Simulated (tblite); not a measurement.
Run report: C2H9FOSi3, frequency calculation

C2H9FOSi3, computed with GFN2-xTB harmonic vibrations, gas phase (tblite 0.8.0).

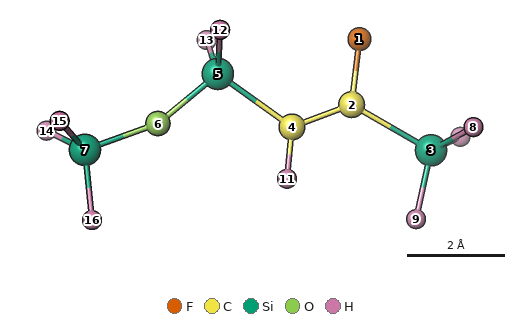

The input geometry (ball-and-stick view, seen on its broad side; atoms are numbered from 1 in the order of the input). Bond lengths as drawn: C–C 1.33 Å, C–F 1.37 Å, C–H 1.08 Å, C–Si 1.88 to 1.89 Å, H–Si 1.46 Å and O–Si 1.62 Å.

Input file
```
{"job": {"kind": "ir", "xc": "GFN2-xTB", "basis": "xTB"}, "charge": 0, "multiplicity": 1}
F     -2.094239     0.011779     1.640341
C     -1.913362    -0.036303     0.285288
Si    -3.549639    -0.118653    -0.666488
C     -0.667343    -0.021378    -0.172357
Si     0.856844     0.063319     0.930141
O      2.115925     0.060810    -0.092813
Si     3.639257     0.079838    -0.633388
H     -4.332150     1.072762    -0.336132
H     -3.218866    -0.165805    -2.089959
H     -4.268153    -1.320612    -0.241954
H     -0.549273    -0.059827    -1.245039
H      0.902972     1.310725     1.693461
H      0.970922    -1.120512     1.782241
H      4.325540    -1.088515    -0.085055
H      4.261222     1.322133    -0.178899
H      3.512743     0.019182    -2.087465
```

The first line tells a small driver script what to run in tblite; the rest is the geometry in Å.

Launched with:
```bash
OMP_NUM_THREADS=1 python <driver script> task.json out
```

Log
```
mode    cm-1     km/mol
  1     -34.9      0.14
  2      27.3      0.48
  3      30.4      0.40
  4      62.4      2.00
  5      68.2      2.16
  6      98.7      2.22
  7     117.5      0.04
  8     167.3      2.70
  9     217.6      3.74
 10     367.1      8.93
 11     369.3      0.85
 12     524.0    135.69
 13     546.2     73.75
 14     567.7      2.15
 15     569.6     28.68
 16     582.5     21.81
 17     614.4     67.47
 18     619.8     77.08
 19     712.4    391.21
 20     754.4    237.37
 21     758.0    150.77
 22     770.8    242.69
 23     772.3    116.11
 24     777.9    481.58
 25     782.8    449.14
 26     783.8    200.76
 27     794.0    137.57
 28     810.4     14.87
 29     826.5    203.38
 30    1024.3    200.99
 31    1104.9    752.35
 32    1212.0     13.10
 33    1643.2     51.32
 34    2236.2    130.21
 35    2256.7    220.43
 36    2257.0    347.70
 37    2265.4    496.94
 38    2271.1    473.18
 39    2276.3    118.22
 40    2281.5     60.87
 41    2283.9    410.54
 42    3075.9     15.88
```

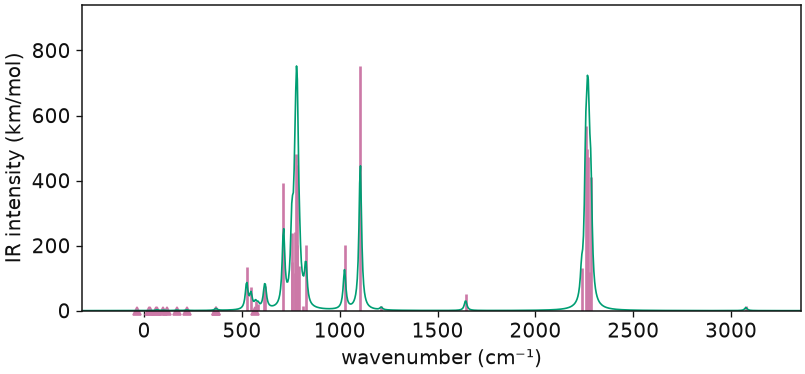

Harmonic infrared spectrum, unscaled: sticks (degenerate modes added up, dark ones marked on the axis) with a Lorentzian envelope of 16 cm⁻¹ full width, scaled to the tallest stick; imaginary modes are drawn at negative wavenumbers. 42 modes from 35i to 3076 cm⁻¹, 1 imaginary beyond 8i (35i cm⁻¹): not a clean minimum; so soft a mode can be a shallow saddle, an incomplete relaxation or noise of the force constants. The strongest line is at 1105 cm⁻¹ (752 km/mol).

Summary

| quantity | value |
| --- | --- |
| outcome | converged |
| total energy | −624.1484 eV |
| zero-point energy | 57.5860 kcal/mol |
| hardware | 1 CPU thread, shared host |
| wall time | 0.72 s |
| peak memory | 0.18 GiB |

Hardware: one thread of Arm Neoverse V2. The machine was shared with other jobs.
